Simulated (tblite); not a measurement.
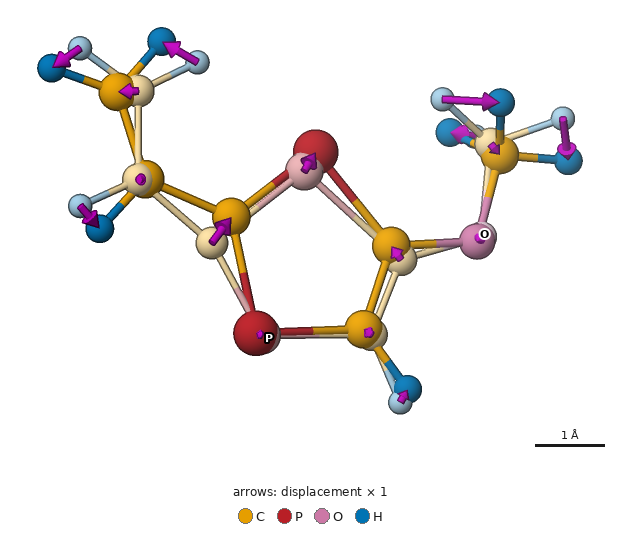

This is a relaxation of C$_{6}$H$_{7}$OP$_{2}$ (charge −1). The starting structure is drawn faded, the final one solid; purple arrows show the displacements, at their true length. The two geometries are superimposed by the best rigid fit.

A ball-and-stick model, seen at a tilt.

Level of theory: GFN2-xTB geometry optimisation, gas phase (tblite 0.8.0). 

Which element moves most?

Answer. Hydrogen: up to 0.87 Å, against 0.54 Å for carbon.

What did the optimiser do to the structure, and how much energy did it gain?

Answer. The energy falls by 82.3 kcal/mol in 96 geometry steps. The largest move after the best rigid fit is that of an H atom, 0.87 Å. By element the largest moves are H 0.87 Å, C 0.54 Å, P 0.37 Å, O 0.15 Å. Near-neighbour distances that change, for instance: C–P 2.819 → 3.216 Å, P–P 2.621 → 2.993 Å, C–P 1.519 → 1.751 Å, C–P 1.938 → 1.753 Å. Among the angles between lasting bonds that change: C–C–P 156.2° → 119.5°, C–P–C 115.2° → 94.4°, P–C–P 98.1° → 117.1°. Groups turn about C–O by about 40°. The run took 1.3 s on 1 thread of Arm Neoverse N1, on a shared host.
